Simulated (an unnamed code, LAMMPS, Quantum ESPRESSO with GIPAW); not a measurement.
# What 27Al and 29Si NMR sees in a model aluminosilicate glass

The model is an aluminosilicate glass of 30 atoms, Si6Al4BaO19, relaxed by DFT.

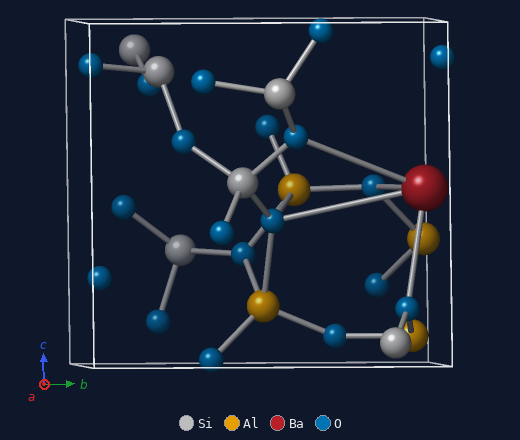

The relaxed model (silicon light grey, aluminium orange, barium red, oxygen blue). Bonds to atoms that aren't drawn are left out.

| atom | surroundings | further | mean bond (Å) | bridge angle (°) |
| --- | --- | --- | --- | --- |
| Si1 | Q4 | next 3 Al, 2 Si (an anion bridges three) | 1.641 | 150 |
| Si2 | Q4 | next 1 Al, 3 Si | 1.640 | 137 |
| Si3 | Q4 | next 2 Al, 3 Si (an anion bridges three) | 1.645 | 141 |
| Si4 | Q4 | next 2 Al, 2 Si | 1.637 | 140 |
| Si5 | Q4 | next 4 Si | 1.628 | 144 |
| Si6 | Q4 | next 2 Al, 2 Si | 1.640 | 140 |
| Al7 | Al[4] | next 2 Al, 3 Si (an anion bridges three) (a shared edge) | 1.830 | 148 |
| Al8 | Al[4] | next 2 Al, 2 Si | 1.766 | 127 |
| Al9 | Al[4] | next 2 Al, 3 Si (an anion bridges three) (a shared edge) | 1.795 | 138 |
| Al10 | Al[4] | next 2 Al, 2 Si | 1.763 | 129 |

**Question.** What NMR parameters does DFT with PBE give for these sites (GIPAW shieldings, PAW field gradients)?

To turn shieldings into shifts, lines fitted to measured solids are used. 27Al: δ = (560.1 − σ) / 0.902, zero at aqueous Al3+, fitted to 7 measured sites in Al2O3, Al2PO4(OH)3, Al2SiO5, AlOOH, AlPO4 and Na2Al2B2O7, with a scatter of 4.0 ppm (standard error over the points kept); 29Si: δ = (307.6 − σ) / 1.246, zero at TMS, fitted to 11 measured sites in Al2Si2O5(OH)4, Al2SiO5, BaSiO3, Li2Si2O5, LiAlSi2O6, Mg3Si4O10(OH)2, Na2Si2O5, SiO2 and SrLi2SiO4 and others, with a scatter of 1.4 ppm (standard error over the points kept). Those crystals were relaxed in atoms and cell by the unnamed code on the PAW set used for this model (soft_1). The σ that goes into the lines is σ_iso plus the shape term of a spherical sample, 7.9 ppm here. The silicon line rests on four-coordinate oxides alone. Of the shifts, some of 27Al (fitted from 12.6 to 70.3 ppm) lie beyond the fitted range, where the error can exceed the scatter.

σ_iso holds no macroscopic shape term. C_Q is for 27Al.

| atom | σ_iso (ppm) | span (ppm) | δ_iso (ppm) | C_Q (MHz) | η_Q |
| --- | --- | --- | --- | --- | --- |
| Si1 | 425.5 | 71.3 | -100.9 | - | - |
| Si2 | 422.6 | 55.2 | -98.6 | - | - |
| Si3 | 420.6 | 11.1 | -97.0 | - | - |
| Si4 | 419.9 | 59.8 | -96.4 | - | - |
| Si5 | 429.5 | 52.6 | -104.2 | - | - |
| Si6 | 420.8 | 81.9 | -97.2 | - | - |
| Al7 | 501.6 | 136.1 | 56.1 | 17.95 | 0.72 |
| Al8 | 485.1 | 23.8 | 74.3 | 6.20 | 0.82 |
| Al9 | 490.1 | 100.4 | 68.8 | 18.91 | 0.48 |
| Al10 | 484.3 | 52.0 | 75.2 | -5.96 | 0.67 |

A cell this small, quenched at 100 K/ps, samples local units but gives no reliable shares of them. Strain and the lack of motion tend to raise the couplings of tetrahedral and modifier sites above measured ones. In tests on four oxide crystals this set-up gave field gradients 4 to 9 % above those of a second PAW code at oxygen, and 6 % below at Al in corundum. Spin-orbit coupling is missing, which matters for the heavy atoms and their light neighbours. The k mesh (2×2×2, shifted) is coarse and was not converged for this cell.

Wall times in the study that this comes from, which may hold more runs than are used here (PBE, BaAl4Si6O19, 30 atoms, k-mesh 2×2×2), on shared hosts:

| program | run | cutoff | hardware | wall time |
| --- | --- | --- | --- | --- |
| unnamed code | SCF and fields at the nuclei | 420 eV | 4 threads of Arm Neoverse V2 | 11 s |

Each time is that of one step. Some steps read the files of earlier runs, which need not all be listed here.

[Hosts, paths, dates, database ids (printed as entryN), source tags and the programs' standing remarks are cut or masked in the printed files.]

[Where a shifted k mesh is named, it is that of the shielding runs; field gradients and relaxations by the unnamed code can have run on the unshifted mesh.]

[This study's Quantum ESPRESSO runs used a patched development version (8.0dev).]
